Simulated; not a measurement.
# Layer-resolved density of states of Cl/Nb(110)

The density of states of Cl/Nb(110), projected onto the atoms of each layer (r²SCAN, 6 × 6 k-points in the plane). Symbols along the top name the layers, the dashed line is the Fermi level. The brightest or darkest 1 % of values share one colour.

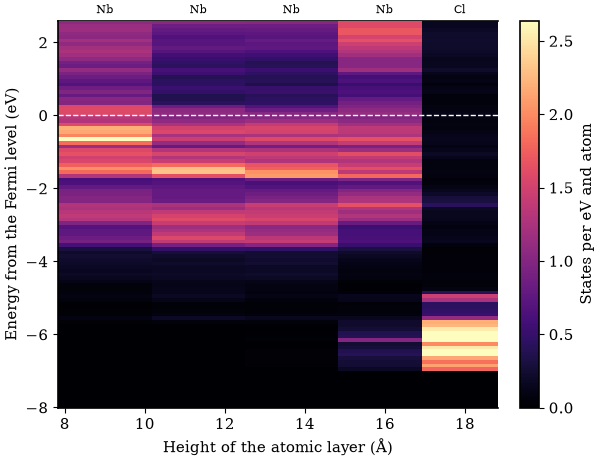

The filled Cl states in this window gather around −6.2 eV: 79 % of them lie within 0.75 eV of it. Within 1 eV of the Fermi level the Nb layer at 9.0 Å has the most states, 1.43 per eV and atom, and the Cl layer at 17.9 Å the fewest, 0.10. There is one Cl atom to 15.4 Å² of surface. Cl sits on the upper face alone. The lower face is bare. Only some of the empty bands were computed, so the map stops below the last of them and may lack states near its top.

The run (relaxation of atoms and DOS, r2SCAN, Nb8Cl, 18 atoms, k-mesh 6×6×1, cutoff 500 eV) took 9.4 min on 4 threads of Arm Neoverse V1, shared host.
